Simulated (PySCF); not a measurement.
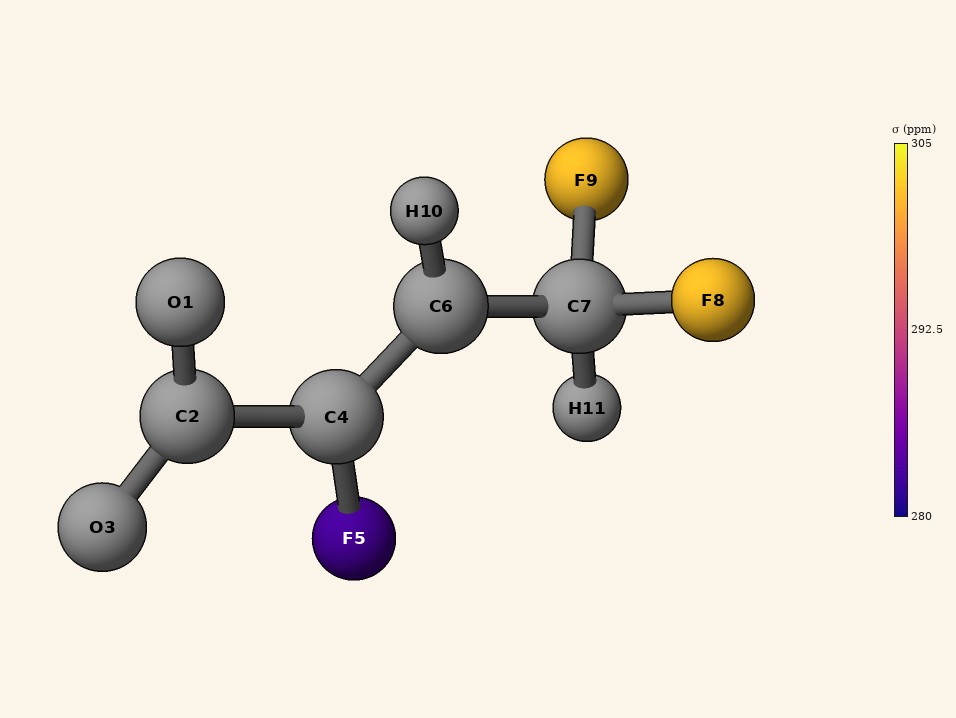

Atoms are coloured by their isotropic NMR shieldings (F only, the others grey). State: charge −1, singlet. Geometry: an end point of a reaction path computed with GFN2-xTB. Properties computed with GIAO PBE0/pcSseg-1 NMR shielding, non-relativistic, gas phase (PySCF 2.14.0).

List the isotropic NMR shieldings of the F atoms.

```
atom  σ (ppm)
  F5    283.0
  F8    301.7
  F9    301.8
```

Run time: the PBE0/pcSseg-1 NMR shielding run behind this (11 atoms in its input) took 32 s of wall time on one thread of Arm Neoverse N1, with a peak memory of 0.74 GiB. The host was shared with other jobs, which can slow a run.
